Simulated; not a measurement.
# K2RePb6 (element-swapped structure): how the settings move a single-point run

Aim: see which settings change the result for K2RePb6 (element-swapped structure), by how much, and at what cost.

Computed with an electronic-structure code (reference: DFT PBEsol, plane waves, PAW, scalar-relativistic, no spin polarisation, unless a step's input says otherwise).

**1. The system as given**

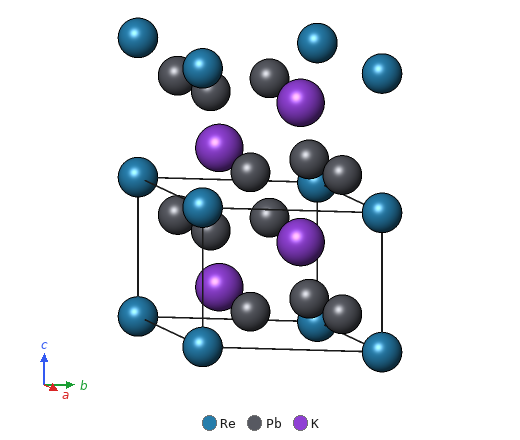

Start, viewed slightly off an axis; rhenium blue, lead dark grey, potassium purple. 1×1×2 cells are drawn. Atoms on the faces are drawn again on the opposite ones.

As a file:

```xyz
9
Lattice="3.5991 6.2339 0.0000 -3.5991 6.2339 0.0000 0.0000 0.0000 5.6091" Properties=species:S:1:pos:R:3 pbc="T T T"
Re    0.0000    0.0000    0.0000
Pb   -1.8424    7.2481    1.2895
Pb    1.8424    7.2481    1.2895
Pb    0.0000   10.4392    1.2895
Pb    0.0000    2.0285    4.3195
Pb   -1.8424    5.2196    4.3195
Pb    1.8424    5.2196    4.3195
K    -0.0004    4.1561    1.6575
K     0.0004    8.3116    3.9516
```

**2. The reference run**

The input, input.yaml:

```yaml
crystal:
  lattice:
    - [3.599121, 6.233858, 0.0]
    - [-3.599121, 6.233858, 0.0]
    - [0.0, 0.0, 5.609052]
  atoms:
    - { symbol: Re, position: [0.0, 0.0, 0.0] }
    - { symbol: Pb, position: [0.3254, 0.8373, 0.2299] }
    - { symbol: Pb, position: [0.8373, 0.3254, 0.2299] }
    - { symbol: Pb, position: [0.8373, 0.8373, 0.2299] }
    - { symbol: Pb, position: [0.1627, 0.1627, 0.7701] }
    - { symbol: Pb, position: [0.1627, 0.6746, 0.7701] }
    - { symbol: Pb, position: [0.6746, 0.1627, 0.7701] }
    - { symbol: K, position: [0.3333, 0.3334, 0.2955] }
    - { symbol: K, position: [0.6667, 0.6666, 0.7045] }
  symmetry: { tolerance: 0.0003 }
kpoints:
  mp_grid: { grid: [3, 3, 3], shift: [0, 0, 0] }
magnetization:
  spin_polarized: false
scf:
  occupations: { method: fermi_dirac }
hamiltonian:
  pseudopotentials: { kind: paw }
  xc: pbesol
basis:
  ecutwfc: 420
output:
  forces: true
  stress: true
  eigenvalues: true
  write_density: true
  write_potential: true
  elf: true
  volumetric_format: npy
```

The run is started by

```console
$ dft run input.yaml --threads 1 --pin off --max-ram 2560MiB --backend cpu --events-out ev --progress --plain --runs-dir out
```

Output, shortened:

```text
Warning: the atoms were moved onto the symmetric positions of the space group found under crystal.symmetry.tolerance 3.0e-4 (fractional; no operation is sought that the atoms, as they stand in a round, miss by more than twice it, and no atom is moved by as much as it), and the run uses [...]
Warning: RAYON_NUM_THREADS=1 ignored (pool sized by the plan → 1); use --threads N
[...]
Pseudopotentials: kind: paw
Pseudopotential: Re, paw, valence charge 15, recommended cutoff 420 eV (normal), Re.paw
Pseudopotential: Pb, paw, valence charge 14, recommended cutoff 420 eV (normal), Pb.paw
Pseudopotential: K, paw, valence charge 9, recommended cutoff 420 eV (normal), K.paw
Functional definition: PBEsol
[...]
Crystal: 9 atoms, lattice volume = 251.694 Å³
Basis set: ecut = 420 eV, 4903 PW (Γ), exchange–correlation on 100×100×80 points (8 copies of the dense FFT grid, shifted against one another)
Bands: 71, of which v1, the nominal top of the filled ones, is band 59 counted from 1 (58 counted from 0)
Symmetry: 12 space group operations
Space group: P-3m1 (ITA 164), of the structure as read, at distance tolerance 1.9e-3 Å
k-points: 7 of 27
[...]
SCF iter   1: F=—  HF=-84292.404753 eV  |F-HF|=—  |Δ(HF+E_count)|=         —  Δρ=5.00e-3  dr2=1.01e-1  ethr=1.77e-3  ⟨swp⟩=11.0  Hψ=2653  notcnv=0  defer=3
[...]
SCF iter   7: F=-84292.385520 eV  HF=-84292.385520 eV  |F-HF|=3.76e-8  |Δ(HF+E_count)|=   4.60e-8  Δρ=3.89e-6  dr2=9.02e-8  ethr=8.55e-11  ⟨swp⟩=19.7  Hψ=4335  notcnv=0
[...]
SCF converged after 7 iterations
Free energy (F): -84292.385520 eV
[...]
E sigma→0 (E₀):  -84292.287095 eV
Entropy (-TS):   -0.196850 eV (-21.872 meV/atom)
Fermi energy:    10.604929 eV
[...]
--- Forces (eV/Å), atoms counted from 1 ---
  atom   1  Re     0.00000000     0.00000000     0.00000000
  atom   2  Pb     3.88722145     2.24428835     3.31155501
  atom   3  Pb    -3.88722145     2.24428835     3.31155501
  atom   4  Pb     0.00000000    -4.48857670     3.31155501
  atom   5  Pb    -0.00000000     4.48857670    -3.31155501
  atom   6  Pb     3.88722145    -2.24428835    -3.31155501
  atom   7  Pb    -3.88722145    -2.24428835    -3.31155501
  atom   8  K     -0.00000000    -0.00000000    -0.03641537
[...]
--- Stress (GPa, compression-positive) ---
       17.700961       0.000000       0.000000
        0.000000      17.700961      -0.000000
        0.000000       0.000000      15.016723
  P = ⅓ Tr σ = 16.8062 GPa (168.062 kbar)
--- Band table (eV; the first three rows and the last of 7) ---
[...]
```

It took 17 s on 1 thread of AMD EPYC 7R43 (Zen 3), shared host; peak memory 0.59 GiB.

**3. Changed: n_extra_bands 16, ecutrho_ratio 6**

Changes to input.yaml since step 2:

```diff
@@ -22,2 +22,3 @@
   occupations: { method: fermi_dirac }
+  n_extra_bands: 16
 hamiltonian:
@@ -27,2 +28,3 @@
   ecutwfc: 420
+  ecutrho_ratio: 6
 output:
@@ -31,5 +33 @@
   eigenvalues: true
-  write_density: true
-  write_potential: true
-  elf: true
-  volumetric_format: npy
```

The run is started by

```console
$ dft run input.yaml --threads 1 --pin off --max-ram 2560MiB --backend cpu --events-out ev --progress --plain --runs-dir out
```

Output, shortened:

```text
Warning: the atoms were moved onto the symmetric positions of the space group found under crystal.symmetry.tolerance 3.0e-4 (fractional; no operation is sought that the atoms, as they stand in a round, miss by more than twice it, and no atom is moved by as much as it), and the run uses [...]
Warning: RAYON_NUM_THREADS=1 ignored (pool sized by the plan → 1); use --threads N
scf.n_extra_bands = 16 over 59 filled bands (N_el = 117.0): the run solves 75 bands
[...]
[... 5 set-up lines as earlier in the session ...]
[...]
Crystal: 9 atoms, lattice volume = 251.694 Å³
Basis set: ecut = 420 eV, 4903 PW (Γ), exchange–correlation on 120×120×96 points (8 copies of the dense FFT grid, shifted against one another)
[...]
SCF iter   8: F=-84292.385520 eV  HF=-84292.385520 eV  |F-HF|=5.72e-9  |Δ(HF+E_count)|=   9.08e-9  Δρ=1.29e-6  dr2=1.14e-8  ethr=8.55e-11  ⟨swp⟩=4.1  Hψ=1456  notcnv=0
[...]
SCF converged after 8 iterations
Free energy (F): -84292.385520 eV
[...]
E sigma→0 (E₀):  -84292.287097 eV
Entropy (-TS):   -0.196847 eV (-21.872 meV/atom)
Fermi energy:    10.604946 eV
[...]
--- Forces (eV/Å), atoms counted from 1 ---
  atom   1  Re     0.00000000     0.00000000     0.00000000
  atom   2  Pb     3.88720226     2.24427727     3.31156454
  atom   3  Pb    -3.88720226     2.24427727     3.31156454
  atom   4  Pb     0.00000000    -4.48855454     3.31156454
  atom   5  Pb    -0.00000000     4.48855454    -3.31156454
  atom   6  Pb     3.88720226    -2.24427727    -3.31156454
  atom   7  Pb    -3.88720226    -2.24427727    -3.31156454
  atom   8  K     -0.00000000    -0.00000000    -0.03647969
[...]
--- Stress (GPa, compression-positive) ---
       17.700958       0.000000       0.000000
        0.000000      17.700958       0.000000
        0.000000       0.000000      15.016724
  P = ⅓ Tr σ = 16.8062 GPa (168.062 kbar)
--- Band table (eV; the first three rows and the last of 7) ---
[...]
```

Run time: 13 s. Hardware: 1 thread of AMD EPYC 7R43 (Zen 3), shared host; peak memory 0.67 GiB.

Changing the band count and numerical grids leaves the energy as it was (0.0 meV/atom).

**4. Changing settings: occupations.method cold, occupations.width 0.05, n_extra_bands 8**

Changes to input.yaml since step 2:

```diff
@@ -21,3 +21,4 @@
 scf:
-  occupations: { method: fermi_dirac }
+  occupations: { method: cold, width: 0.05 }
+  n_extra_bands: 8
 hamiltonian:
@@ -31,5 +32 @@
   eigenvalues: true
-  write_density: true
-  write_potential: true
-  elf: true
-  volumetric_format: npy
```

The run is started by

```console
$ dft run input.yaml --threads 1 --pin off --max-ram 2560MiB --backend cpu --events-out ev --progress --plain --runs-dir out
```

Output, shortened:

```text
Warning: the atoms were moved onto the symmetric positions of the space group found under crystal.symmetry.tolerance 3.0e-4 (fractional; no operation is sought that the atoms, as they stand in a round, miss by more than twice it, and no atom is moved by as much as it), and the run uses [...]
Warning: RAYON_NUM_THREADS=1 ignored (pool sized by the plan → 1); use --threads N
scf.n_extra_bands = 8 over 59 filled bands (N_el = 117.0): the run solves 67 bands
[...]
[... 5 set-up lines as earlier in the session ...]
[...]
Crystal: 9 atoms, lattice volume = 251.694 Å³
Basis set: ecut = 420 eV, 4903 PW (Γ), exchange–correlation on 100×100×80 points (8 copies of the dense FFT grid, shifted against one another)
[...]
SCF converged after 7 iterations
Stability not checked: this state was not tested for a lower state beside it, because cold or Methfessel-Paxton smearing, or corrected tetrahedra, fill the levels in a way that the test cannot read (fill_not_monotonic; see scf.lower_state_search)
Free energy (F): -84292.285681 eV
[...]
E sigma→0 (E₀):  -84292.285339 eV
Entropy (-TS):   -0.001025 eV (-0.114 meV/atom)
Fermi energy:    10.584970 eV
[...]
--- Forces (eV/Å), atoms counted from 1 ---
  atom   1  Re     0.00000000    -0.00000000     0.00000000
  atom   2  Pb     3.92348656     2.26522602     3.29793386
  atom   3  Pb    -3.92348656     2.26522602     3.29793386
  atom   4  Pb     0.00000000    -4.53045205     3.29793386
  atom   5  Pb    -0.00000000     4.53045205    -3.29793386
  atom   6  Pb     3.92348656    -2.26522602    -3.29793386
  atom   7  Pb    -3.92348656    -2.26522602    -3.29793386
  atom   8  K     -0.00000000    -0.00000000    -0.02970663
[...]
--- Stress (GPa, compression-positive) ---
       17.707855       0.000000       0.000000
        0.000000      17.707855      -0.000000
        0.000000      -0.000000      14.782730
  P = ⅓ Tr σ = 16.7328 GPa (167.328 kbar)
--- Band table (eV; the first three rows and the last of 7) ---
[...]
```

Run time: 9.6 s. Hardware: 1 thread of AMD EPYC 7R43 (Zen 3), shared host; peak memory 0.59 GiB.

Changing the smearing and band count moves the energy by +0.2 meV/atom (σ→0 values), and the largest force goes from 5.58 to 5.60 eV/Å.

**5. Changing settings: occupations.width 0.2, n_extra_bands 8, scf.algorithm direct_min**

Changes to input.yaml since step 2:

```diff
@@ -21,3 +21,5 @@
 scf:
-  occupations: { method: fermi_dirac }
+  occupations: { method: fermi_dirac, width: 0.2 }
+  n_extra_bands: 8
+  algorithm: direct_min
 hamiltonian:
@@ -31,5 +33 @@
   eigenvalues: true
-  write_density: true
-  write_potential: true
-  elf: true
-  volumetric_format: npy
```

The run is started by

```console
$ dft run input.yaml --threads 1 --pin off --max-ram 2560MiB --backend cpu --events-out ev --progress --plain --runs-dir out
```

Output, shortened:

```text
Warning: the atoms were moved onto the symmetric positions of the space group found under crystal.symmetry.tolerance 3.0e-4 (fractional; no operation is sought that the atoms, as they stand in a round, miss by more than twice it, and no atom is moved by as much as it), and the run uses [...]
Warning: RAYON_NUM_THREADS=1 ignored (pool sized by the plan → 1); use --threads N
scf.n_extra_bands = 8 over 59 filled bands (N_el = 117.0): the run solves 67 bands
[...]
[... 5 set-up lines as earlier in the session ...]
[...]
Crystal: 9 atoms, lattice volume = 251.694 Å³
Basis set: ecut = 420 eV, 4903 PW (Γ), exchange–correlation on 100×100×80 points (8 copies of the dense FFT grid, shifted against one another)
[...]
SCF converged after 7 iterations
Stability not checked: this state was not tested for a lower state beside it, because a direct minimisation reached the state, and no test of it is asked (direct_minimisation; see scf.lower_state_search)
Free energy (F): -84292.654526 eV
[...]
E sigma→0 (E₀):  -84292.317647 eV
Entropy (-TS):   -0.673758 eV (-74.862 meV/atom)
Fermi energy:    10.616690 eV
[...]
--- Forces (eV/Å), atoms counted from 1 ---
  atom   1  Re     0.00000000     0.00000000     0.00000000
  atom   2  Pb     3.85663845     2.22663125     3.34247342
  atom   3  Pb    -3.85663845     2.22663125     3.34247342
  atom   4  Pb     0.00000000    -4.45326250     3.34247342
  atom   5  Pb    -0.00000000     4.45326250    -3.34247342
  atom   6  Pb     3.85663845    -2.22663125    -3.34247342
  atom   7  Pb    -3.85663845    -2.22663125    -3.34247342
  atom   8  K     -0.00000000    -0.00000000    -0.03831026
[...]
--- Stress (GPa, compression-positive) ---
       17.767857       0.000000       0.000000
        0.000000      17.767857      -0.000000
        0.000000       0.000000      15.488831
  P = ⅓ Tr σ = 17.0082 GPa (170.082 kbar)
--- Band table (eV; the first three rows and the last of 7) ---
[...]
```

Run time: 57 s. Hardware: 1 thread of AMD EPYC 7R43 (Zen 3), shared host; peak memory 0.72 GiB.

Changing the smearing, band count and solver moves the energy by -3.4 meV/atom (σ→0 values). The variant is not converged in its settings.

**6. Variant: mp_grid.shift [0.5, 0.5, 0.5]**

Changes to input.yaml since step 2:

```diff
@@ -17,3 +17,3 @@
 kpoints:
-  mp_grid: { grid: [3, 3, 3], shift: [0, 0, 0] }
+  mp_grid: { grid: [3, 3, 3], shift: [0.5, 0.5, 0.5] }
 magnetization:
@@ -31,5 +31 @@
   eigenvalues: true
-  write_density: true
-  write_potential: true
-  elf: true
-  volumetric_format: npy
```

The run is started by

```console
$ dft run input.yaml --threads 1 --pin off --max-ram 2560MiB --backend cpu --events-out ev --progress --plain --runs-dir out
```

Output, shortened:

```text
Warning: the atoms were moved onto the symmetric positions of the space group found under crystal.symmetry.tolerance 3.0e-4 (fractional; no operation is sought that the atoms, as they stand in a round, miss by more than twice it, and no atom is moved by as much as it), and the run uses [...]
Warning: crystal.symmetry: narrowed to the stabiliser of the k-point mesh — unitary ops 12 → 4; excluded 8 operations that carry a point of the 3×3×3 mesh (shift [0.5, 0.5, 0.5]) off the mesh (the run samples exactly the mesh kpoints.mp_grid names, as under crystal.symmetry.detect: false, [...]
Warning: RAYON_NUM_THREADS=1 ignored (pool sized by the plan → 1); use --threads N
[...]
[... 5 set-up lines as earlier in the session ...]
[...]
Crystal: 9 atoms, lattice volume = 251.694 Å³
[...]
Symmetry: 4 space group operations
k-points: 10 of 27
[...]
SCF iter   1: F=—  HF=-84292.364898 eV  |F-HF|=—  |Δ(HF+E_count)|=         —  Δρ=5.76e-3  dr2=1.57e-1  ethr=1.77e-3  ⟨swp⟩=11.3  Hψ=3903  notcnv=0  defer=2
[...]
SCF iter   8: F=-84292.340973 eV  HF=-84292.340973 eV  |F-HF|=9.07e-9  |Δ(HF+E_count)|=   9.92e-9  Δρ=1.50e-6  dr2=1.59e-8  ethr=8.55e-11  ⟨swp⟩=13.5  Hψ=3255  notcnv=0
[...]
SCF converged after 8 iterations
Free energy (F): -84292.340973 eV
[...]
E sigma→0 (E₀):  -84292.241378 eV
Entropy (-TS):   -0.199192 eV (-22.132 meV/atom)
Fermi energy:    10.626680 eV
[...]
--- Forces (eV/Å), atoms counted from 1 ---
  atom   1  Re     0.00000000     0.00000000     0.00000000
  atom   2  Pb     3.85978552     2.28304012     3.32902833
  atom   3  Pb    -3.85978552     2.28304012     3.32902833
  atom   4  Pb    -0.00000000    -4.51798628     3.33426593
  atom   5  Pb     0.00000000     4.51798628    -3.33426593
  atom   6  Pb     3.85978552    -2.28304012    -3.32902833
  atom   7  Pb    -3.85978552    -2.28304012    -3.32902833
  atom   8  K     -0.00000000    -0.00736922     0.01004550
[...]
--- Stress (GPa, compression-positive) ---
       17.552971       0.000000      -0.000000
        0.000000      17.805535       0.115328
       -0.000000       0.115328      15.837385
  P = ⅓ Tr σ = 17.0653 GPa (170.653 kbar)
--- Band table (eV; the first three rows and the last of 10) ---
[...]
```

Run time: 14 s. Hardware: 1 thread of AMD EPYC 7R43 (Zen 3), shared host; peak memory 0.61 GiB.

Changing the k-point mesh moves the energy by +4.9 meV/atom, and the largest force goes from 5.58 to 5.62 eV/Å. The energy is not variational in the mesh, so the sign tells nothing.

**7. Comparison**

| run | ending | energy change | pressure (GPa) | gap (eV) | force (eV/Å) | cycles | time |
| --- | --- | --- | --- | --- | --- | --- | --- |
| reference | converged | 0 | 16.8 | 0.00 | 5.58 | 7 | 17 s |
| 1: n_extra_bands 16, ecutrho_ratio 6 | converged | 0.0 meV/atom | 16.8 | 0.00 | 5.58 | 8 | 13 s |
| 2: occupations.method cold, occupations.width 0.05, n_extra_bands 8 | converged | +0.2 meV/atom (σ→0) | 16.7 | 0.00 | 5.60 | 7 | 9.6 s |
| 3: occupations.width 0.2, n_extra_bands 8, scf.algorithm direct_min | converged | -3.4 meV/atom (σ→0) | 17.0 | 0.00 | 5.57 | 7 | 57 s |
| 4: mp_grid.shift [0.5, 0.5, 0.5] | converged | +4.9 meV/atom | 17.1 | 0.00 | 5.62 | 8 | 14 s |

Times don't compare one to one where runs were asked for different outputs or read a saved state (see the inputs); cycles may leave out searches for a lower state.

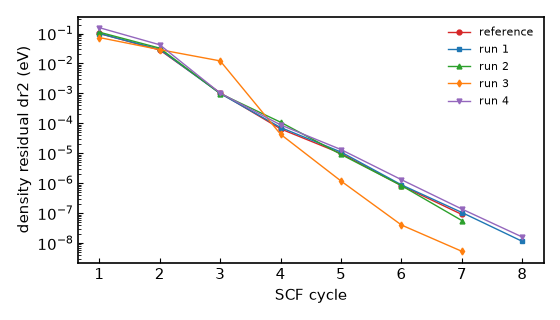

Residual by cycle in the longest SCF loop of each run; runs are numbered as in the table.

Of the variants the dearest is «occupations.width 0.2, n_extra_bands 8, scf.algorithm direct_min» (57 s), the cheapest «occupations.method cold, occupations.width 0.05, n_extra_bands 8» (9.6 s), on a shared host. The structure is not at rest: the sound run finds 17 GPa, so these are no properties of the relaxed crystal. 

Caveats on the reference run: it is run without spin, though an odd electron count or open d shells could carry moments; its mesh is coarse for a cell with so small a gap or none; the structure is made up and not relaxed.
